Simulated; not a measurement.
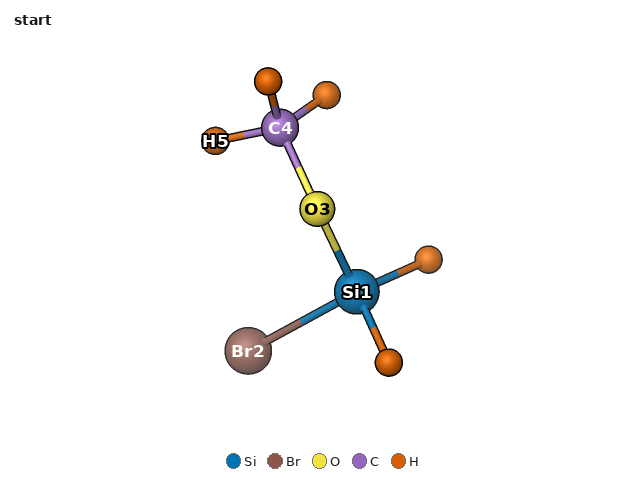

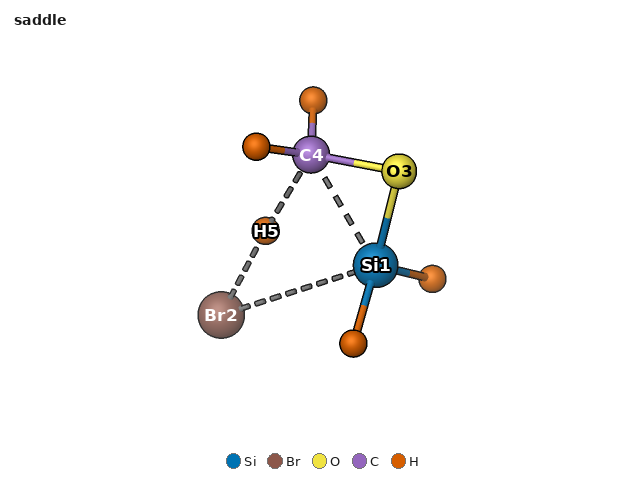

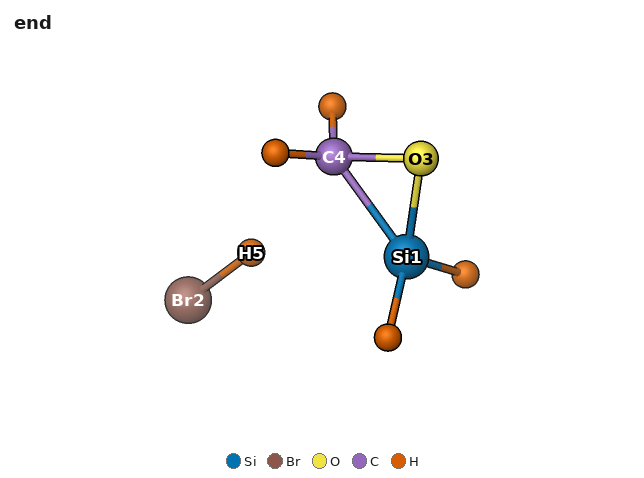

A saddle point and the two end points reached downhill from it. Broken sticks mark bonds that form or break. The species is neutral and a spin singlet. Geometries: PBE0-D4/def2-TZVP; all other levels are single points on them, and energies count from the start as drawn. Program: an electronic-structure code. In CBS estimates cores are frozen, and CCSD(T) − MP2 is taken in the smaller basis.

Which bonds form and which break from start to end?

Answer. Formed: Si1–C4, Br2–H5; broken: Si1–Br2, C4–H5. At the saddle point Si1···C4 is 1.90 Å, Br2···H5 is 1.69 Å, Si1···Br2 is 2.89 Å, C4···H5 is 1.59 Å.

Give the electronic barrier and the reaction energy from start to end in eV (no zero-point energy) with CCSD(T)/CBS (MP2 limit from def2-TZVPP and def2-QZVPP plus CCSD(T) − MP2); B2PLYP (frozen core)/def2-TZVPP; RHF-CCSD(T) (frozen core)/def2-SVP; SPW92 (LDA)/def2-SVP; BHLYP-D4/def2-TZVPP; r2SCAN0-D4/def2-TZVPP.

| level | barrier | reaction energy |
| --- | --- | --- |
| CCSD(T)/CBS (MP2 limit from def2-TZVPP and def2-QZVPP plus CCSD(T) − MP2) | 3.437 | +2.956 |
| B2PLYP (frozen core)/def2-TZVPP | 3.418 | +2.920 |
| RHF-CCSD(T) (frozen core)/def2-SVP | 3.740 | +2.990 |
| SPW92 (LDA)/def2-SVP | 2.981 | +2.872 |
| BHLYP-D4/def2-TZVPP | 3.687 | +3.157 |
| r2SCAN0-D4/def2-TZVPP | 3.344 | +3.006 |

Run times: 15 of the runs behind this (inputs of 9 atoms) needed 0.45 to 5.5 s of wall time each (median 4.5 s), on 4 threads of Arm Neoverse V1. Of these: BHLYP-D4/def2-TZVPP (3 runs), 2.6 to 2.8 s each; r2SCAN0-D4/def2-TZVPP (3 runs), 4.3 to 4.8 s each; CCSD(T)/def2-SVP (3 runs), 5 to 5.5 s each. Each time covers all that its run computed. The hosts were shared, and the program was a development build.
